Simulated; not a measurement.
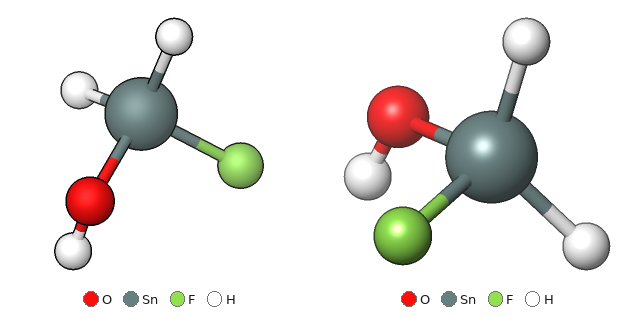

The same structure drawn twice, from different directions.

Identify the structure.

It has 6 atoms: 1 fluorine, 3 hydrogen, 1 oxygen and 1 tin (FH₃OSn). SMILES: `[OH][SnH2][F]`. This geometry has C1 symmetry. Coordination: 1 O bent; 1 Sn tetrahedral.

The parts below concern this one geometry. Atoms keep their numbers from picture to picture. Computed geometry: PBE0-D4/def2-TZVP optimisation.

Shape

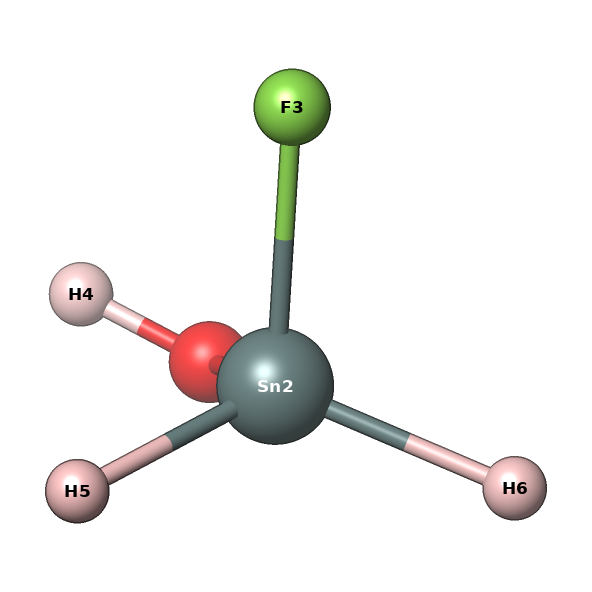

O1 lies behind Sn2. The molecule seen a little off the Sn2–O1 bond, Sn2 in front. Atoms fade into the background with distance from the viewer.

**What is the torsion angle F3–Sn2–O1–H4? The sign is positive where the front bond must turn clockwise to cover the back bond.**

−61°, synclinal (gauche).

Levels of theory compared

Program: an electronic-structure code.

Compare HOMO energy (eV), dipole (D) at these levels: B3LYP-D4/def2-TZVPP; PBE-D4/def2-TZVPP; r2SCAN-D4/def2-TZVPP; ωB97M-V/def2-TZVPP.

| level | HOMO energy (eV) | dipole (D) |
| --- | --- | --- |
| B3LYP-D4/def2-TZVPP | −8.72 | 2.38 |
| PBE-D4/def2-TZVPP | −7.30 | 2.22 |
| r2SCAN-D4/def2-TZVPP | −7.68 | 2.31 |
| ωB97M-V/def2-TZVPP | −11.37 | 2.40 |

Vibrations

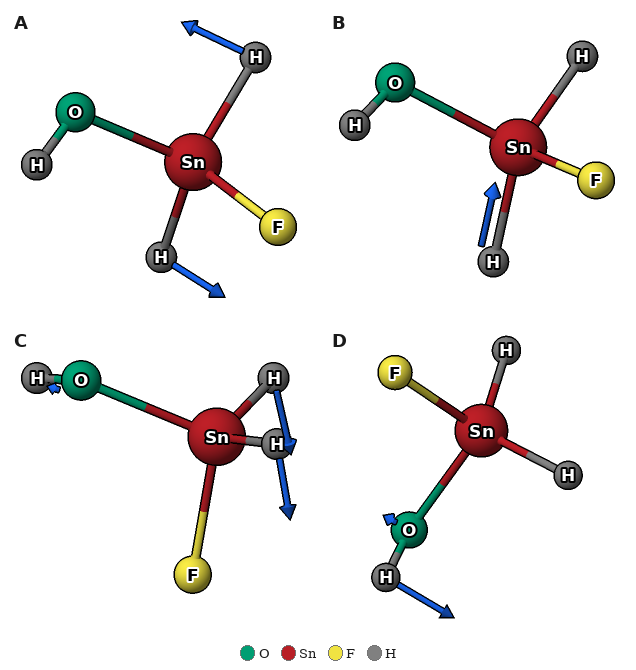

4 normal modes of one molecule or complex, as arrows. Harmonic vibrations computed with RKS PBE0-D4/def2-TZVP, core potentials on Sn at a stationary point of the same level.

**Match the panels to the wavenumbers 211 cm⁻¹, 504 cm⁻¹, 655 cm⁻¹, 1970 cm⁻¹.**

A: 504 cm⁻¹, F–Sn–H bending
B: 1970 cm⁻¹, Sn–H stretching
C: 655 cm⁻¹, F–Sn–H bending
D: 211 cm⁻¹

Charges

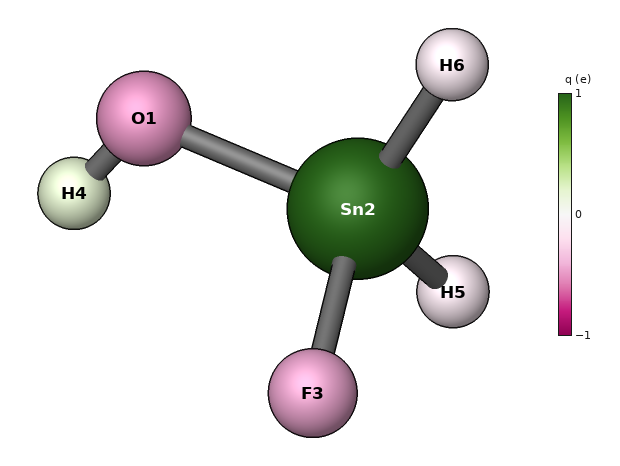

Atoms are coloured by their Mulliken charges. Method: RKS PBE-D4/def2-TZVPP, core potentials on Sn.

List the Mulliken charges.

```
atom  value (e)
  O1      −0.50
 Sn2       0.98
  F3      −0.45
  H4       0.18
  H5      −0.12
  H6      −0.10
```

Mulliken values depend strongly on the basis set and can even reverse the polarity of a bond.

Wall times with 6 atoms in the input: PBE-D4/def2-TZVPP single point, 1.4 s; B3LYP-D4/def2-TZVPP single point, 1.8 s; r2SCAN-D4/def2-TZVPP single point, 2.4 s; wB97M-V/def2-TZVPP single point, 5 s; PBE0-D4/def2-TZVP relaxation, 12 s; PBE0-D4/def2-TZVP vibrational analysis, 45 s. They ran on 2 threads of AMD EPYC 7R13. Launch command: `dft run in.yaml --threads 2 --pin off --events-out ev --progress --plain --max-ram 32768MiB --backend cpu`. This isn't a like-for-like benchmark. The hosts were shared, so the times are rough. The program was a development build.
